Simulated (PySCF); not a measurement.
C2H6Se: single-point calculation

System: C2H6Se, SMILES C[Se]C.
Method: B3LYP/6-31G*, RKS (PySCF 2.14.0).

The geometry comes from this level: PBE0-D4/def2-TZVP.

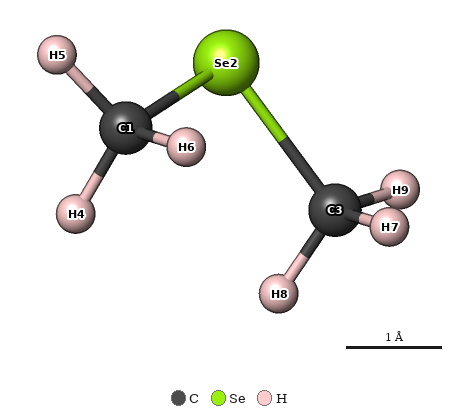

**Figure 1.** The input geometry (ball-and-stick view, seen at a tilt; atoms are numbered from 1 in the order of the input).

## The input (run.py)
```python
# C[Se]C
from pyscf import gto, dft

system = gto.Mole()
system.atom = [
    ('C', (-0.594400, 0.668400, -1.138000)),
    ('Se', (1.137100, 0.569700, -0.268200)),
    ('C', (0.625700, -0.672800, 1.131400)),
    ('H', (-0.892600, -0.313800, -1.503200)),
    ('H', (-0.489400, 1.349300, -1.982000)),
    ('H', (-1.343000, 1.060700, -0.450400)),
    ('H', (-0.158200, -0.242200, 1.753800)),
    ('H', (0.291600, -1.615500, 0.699100)),
    ('H', (1.511500, -0.850200, 1.740300)),
]
system.basis = '6-31g*'
system.verbose = 3
system.max_memory = 1860
system.spin = 0
system.build()

calc0 = dft.RKS(system)
calc0.xc = 'b3lyp'
calc0.conv_tol = 1e-10
calc0.grids.level = 5
calc0.kernel()
if not calc0.converged:
    calc0 = calc0.newton().run(calc0.mo_coeff, calc0.mo_occ)

e_tot = calc0.e_tot
print(f'total energy: {e_tot:.8f} hartree')
```

Run as:
```bash
OMP_NUM_THREADS=1 python run.py
```

## What the program printed
```
converged SCF energy = -2481.10849547066
total energy: -2481.10849547 hartree
```

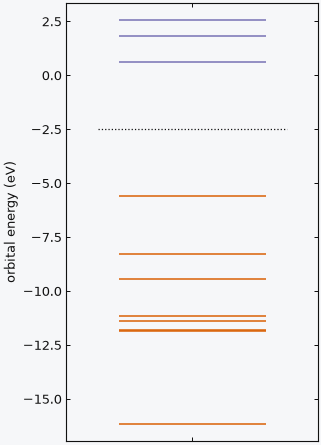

**Figure 2.** Orbital energies near the frontier; the dotted line parts filled from empty levels, and levels within 0.02 eV of each other stand side by side. Highest filled −5.61 eV, lowest empty 0.64 eV, 6.25 eV apart.

## Summary

```json
{"quantity": "outcome", "value": "converged"}
{"quantity": "total energy", "value": "−2481.108495 hartree"}
{"quantity": "basis functions", "value": "72"}
{"quantity": "HOMO", "value": "−5.61 eV"}
{"quantity": "LUMO", "value": "0.64 eV"}
{"quantity": "dipole moment", "value": "1.67 D"}
{"quantity": "hardware", "value": "1 thread of Arm Neoverse V1, 112 GiB of memory available, shared host"}
{"quantity": "wall time", "value": "16 s"}
{"quantity": "peak memory", "value": "0.38 GiB"}
```
